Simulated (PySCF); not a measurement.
# Run report: C6H8AsCu, excited-state calculation

- system: C6H8AsCu (Cu(AsH3)Ph)
- method: TDDFT B3LYP/def2-SVPD, vertical, gas phase, core orbitals frozen in the response (PySCF 2.14.0)

The geometry comes from this level: PBE0-D3(BJ)/def2-SVP. It belongs to a series of runs on one base structure; here: anion: Cl to Ph.

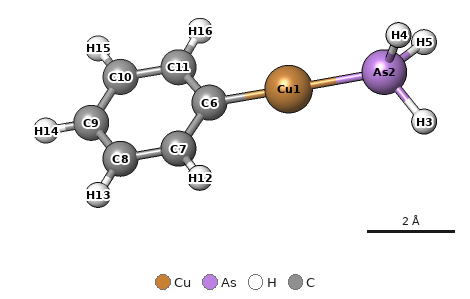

**Figure 1.** The input geometry (ball-and-stick view, seen at a tilt; atoms are numbered from 1 in the order of the input). Sticks mark near contacts. Bond lengths as drawn: As–Cu 2.32 Å, As–H 1.51 Å, C–C 1.39 to 1.41 Å, C–Cu 1.91 Å and C–H 1.09 to 1.10 Å.

**Input file**
```
{"job": {"kind": "uv", "xc": "B3LYP", "basis": "def2-SVPD", "ip": false, "nstates": 15}, "charge": 0, "multiplicity": 1}
Cu    -0.000192    -0.063110     1.742493
As    -0.030851    -0.072032     4.064150
H     -1.092282    -0.843210     4.814995
H     -0.188160     1.231323     4.813750
H      1.156472    -0.588721     4.844416
C      0.008513    -0.017298    -0.166376
C     -1.182105    -0.084025    -0.915862
C     -1.187429    -0.047380    -2.311570
C      0.012813     0.058871    -3.012886
C      1.210900     0.127437    -2.303302
C      1.201081     0.089477    -0.907573
H     -2.146838    -0.167563    -0.403503
H     -2.134849    -0.101576    -2.856459
H      0.014338     0.087968    -4.105950
H      2.160061     0.210499    -2.841441
H      2.164169     0.145399    -0.388472
```

The first line tells a small driver script what to run in PySCF; the rest is the geometry in Å.

Command:
```bash
OMP_NUM_THREADS=1 python <driver script> task.json out
```

**Output**
```
coarse grid: 65632 points
cycle   1  E = -4107.8670924237  dE =  1.161e+00  |g| = 3.379e+00  |ddm| = 3.219e+01
cycle   2  E = -4101.7642996448  dE =  6.103e+00  |g| = 4.680e+00  |ddm| = 2.873e+02
cycle   3  E = -4100.1515472276  dE =  1.613e+00  |g| = 5.499e+00  |ddm| = 3.002e+02
cycle   4  E = -4106.8656141391  dE = -6.714e+00  |g| = 2.062e+00  |ddm| = 7.356e+00
cycle   5  E = -4109.1254224838  dE = -2.260e+00  |g| = 8.637e-01  |ddm| = 1.065e+01
cycle   6  E = -4109.2002655466  dE = -7.484e-02  |g| = 5.346e-01  |ddm| = 4.807e+00
cycle   7  E = -4109.2514207788  dE = -5.116e-02  |g| = 3.070e-01  |ddm| = 2.727e+00
cycle   8  E = -4109.2688344699  dE = -1.741e-02  |g| = 1.417e-01  |ddm| = 1.392e+00
cycle   9  E = -4109.2728338296  dE = -3.999e-03  |g| = 3.834e-02  |ddm| = 6.853e-01
cycle  10  E = -4109.2730522899  dE = -2.185e-04  |g| = 2.149e-02  |ddm| = 1.816e-01
cycle  11  E = -4109.2731572281  dE = -1.049e-04  |g| = 3.220e-03  |ddm| = 9.313e-02
cycle  12  E = -4109.2731597363  dE = -2.508e-06  |g| = 6.836e-04  |ddm| = 2.012e-02
final grid: 136336 points
cycle  13  E = -4109.2731505381  dE =  1.693e-09  |g| = 9.843e-04  |ddm| = 2.392e-02
cycle  14  E = -4109.2731500529  dE =  4.852e-07  |g| = 1.754e-03  |ddm| = 8.822e-03
cycle  15  E = -4109.2731507469  dE = -6.940e-07  |g| = 4.492e-04  |ddm| = 7.495e-03
cycle  16  E = -4109.2731507773  dE = -3.038e-08  |g| = 1.054e-04  |ddm| = 2.426e-03
cycle  17  E = -4109.2731507795  dE = -2.173e-09  |g| = 1.618e-05  |ddm| = 4.458e-04
cycle  18  E = -4109.2731507795  dE = -5.275e-11  |g| = 4.999e-06  |ddm| = 8.895e-05
```

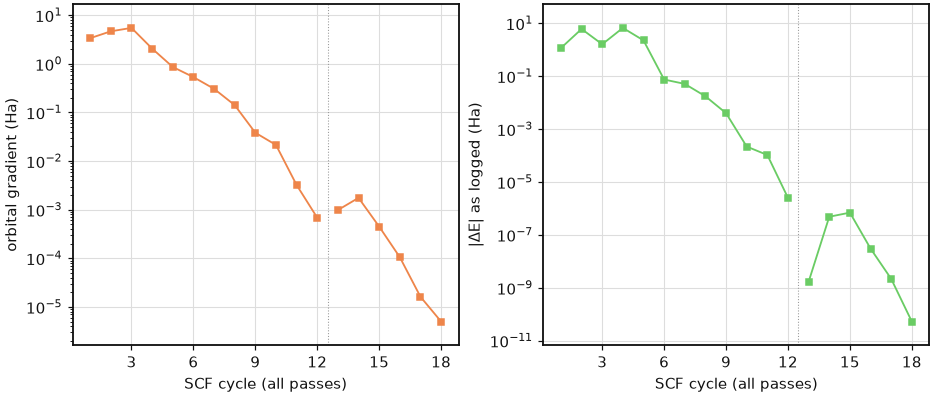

**Figure 2.** Convergence of the self-consistent field: orbital gradient and size of the energy change against the SCF cycle. The dotted line marks the change from a coarse to the final integration grid. The first 12 cycles use a coarse grid, the final grid takes over at cycle 13, and the field converges after 18 cycles in all.

```
converged SCF energy = -4109.2731507795

Static polarisability (au): isotropic 135.127, principal 85.908 120.990 198.483

Singlet excitations
state   eV       nm        f      main configurations
  1   3.8501    322.0   0.01197   H->L+1 0.98
  2   3.8659    320.7   0.01918   H->L 0.98
  3   4.1314    300.1   0.00001   H-1->L+1 0.97
  4   4.1581    298.2   0.00025   H->L+2 0.55, H-1->L 0.41
  5   4.3457    285.3   0.23731   H-1->L 0.56, H->L+2 0.40
  6   4.3968    282.0   0.00189   H-1->L+2 0.97
  7   4.4932    275.9   0.00176   H-2->L 0.95
  8   4.5109    274.9   0.00007   H-2->L+1 0.99
  9   4.7319    262.0   0.00000   H-2->L+2 0.99
 10   5.0162    247.2   0.00000   H-3->L+1 0.60, H-4->L 0.36
 11   5.0225    246.9   0.00017   H-4->L+1 0.52, H-3->L 0.44
 12   5.1089    242.7   0.00031   H-3->L 0.35, H->L+3 0.33, H-4->L+1 0.30
 13   5.1428    241.1   0.00019   H->L+4 0.70, H-4->L 0.17, H-3->L+1 0.11
 14   5.1471    240.9   0.00082   H-4->L 0.41, H->L+4 0.28, H-3->L+1 0.26
 15   5.1930    238.8   0.00002   H-5->L 0.94

Triplet excitations (Tamm-Dancoff, eV): 3.5419 3.5712 3.8006 3.8863
```

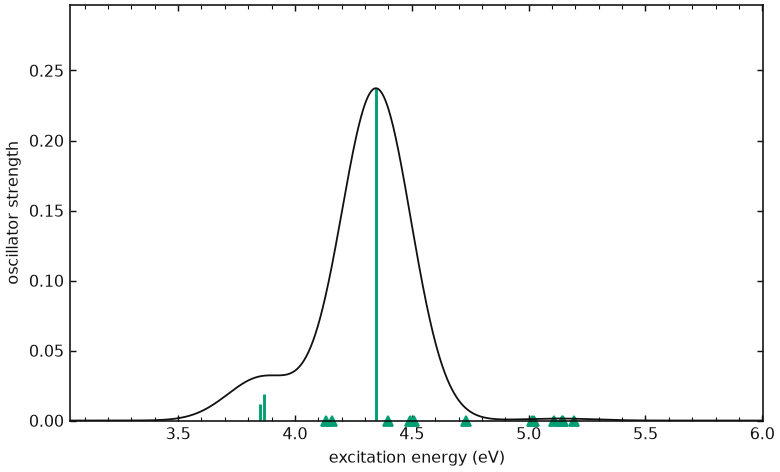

**Figure 3.** Computed excitations as sticks (degenerate states added up, dark ones marked on the axis), with a Gaussian envelope of 0.35 eV full width at half maximum, scaled to the tallest. Of the 15 states the lowest lies at 3.85 eV (f = 0.012); the strongest line is at 4.35 eV, or 285 nm (f = 0.237).

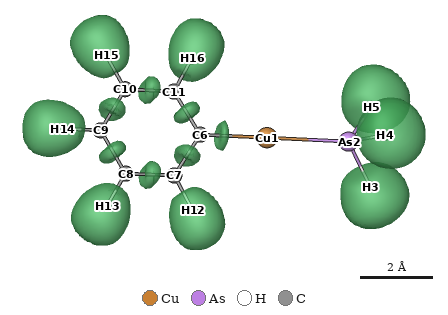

**Figure 4.** Isosurface of the electron localisation function at 0.85 (green), seen at a tilt. Only the valence region is drawn (cores and ρ < 0.01 e/Å³ removed). Values along some short contacts: C–C (1.39 Å): the ELF peaks at about 0.95 between the atoms (a covalent bond). C–Cu (1.91 Å): the ELF peaks at about 0.90 in the valence shell of C, 0.6 Å from its nucleus, and is about 0.35 at the midpoint.

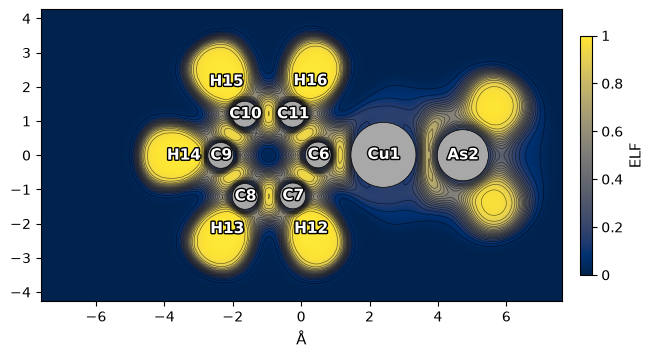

**Figure 5.** ELF on the plane of atoms C8, C9 and C10. Grey discs, where drawn, cover atomic cores. C–Cu (1.91 Å): the ELF peaks at about 0.90 in the valence shell of C, 0.6 Å from its nucleus, and is about 0.35 at the midpoint. Cu–As (2.32 Å): the ELF peaks at about 0.75 between the atoms, as expected for localised, shared-pair bonding. C–H (1.09 Å): the ELF climbs to about 1 towards the hydrogen, as it does in any bond to H (a covalent bond by its length).

**Summary**

```csv
quantity,value
outcome,converged
total energy,−4109.273151 hartree
HOMO,−5.87 eV
LUMO,−1.15 eV
dipole moment,6.22 D
mean polarisability,135.13 a.u.
lowest singlet excitation,3.85 eV
hardware,"1 CPU thread, shared host"
wall time,2 min
peak memory,1.3 GiB
```

Spin–orbit coupling is left out, which matters for the heavy atoms.

Hardware used: one thread of Arm Neoverse V1. The machine was shared with other jobs.
